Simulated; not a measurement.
```sh
dft run in.yaml --threads 2 --pin off --events-out ev --progress --plain --max-ram 4352MiB
```

```yaml
crystal:
  periodic: [false, false, false]
  atoms:
    - {symbol: B, position_ang: [-0.387270, 1.162629, -2.424112]}
    - {symbol: C, position_ang: [0.009666, 1.116679, -1.079550]}
    - {symbol: C, position_ang: [0.526811, 0.297337, -0.012936]}
    - {symbol: C, position_ang: [-0.436836, -0.676084, 0.652318]}
    - {symbol: H, position_ang: [1.469220, -0.189758, -0.299150]}
    - {symbol: H, position_ang: [0.862116, 1.058396, 0.723193]}
    - {symbol: H, position_ang: [-0.731132, -1.451184, -0.057228]}
    - {symbol: H, position_ang: [0.028141, -1.156372, 1.516505]}
    - {symbol: H, position_ang: [-1.340718, -0.161643, 0.980959]}
basis:
  gaussian: {orbitals: def2-TZVPP}
correlation: {method: ccsd_t}
```

Describe the molecule in this file.

The molecule is C₃H₅B. Coordination: 1 C bent; 2 C tetrahedral.

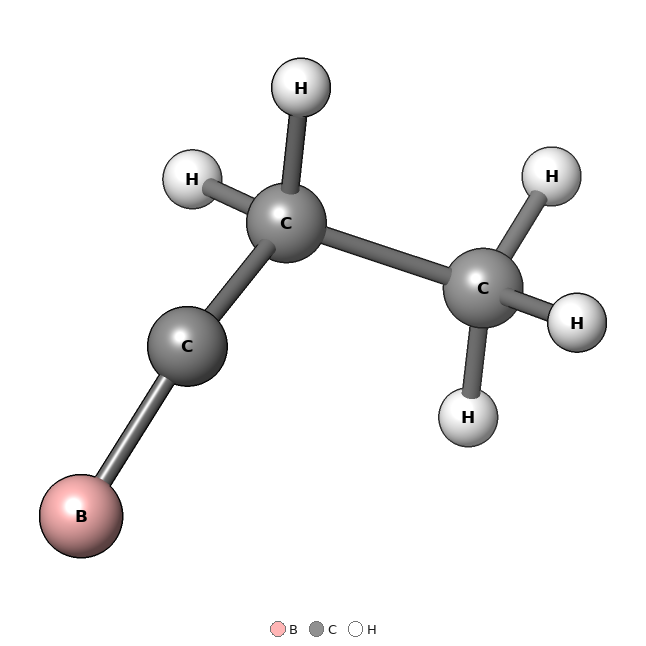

Time and hardware: the CCSD(T)/def2-TZVPP run behind this (9 atoms in its input) took 1.9 min of wall time on 2 threads of Arm Neoverse V1. The host was shared, and the program was a development build.
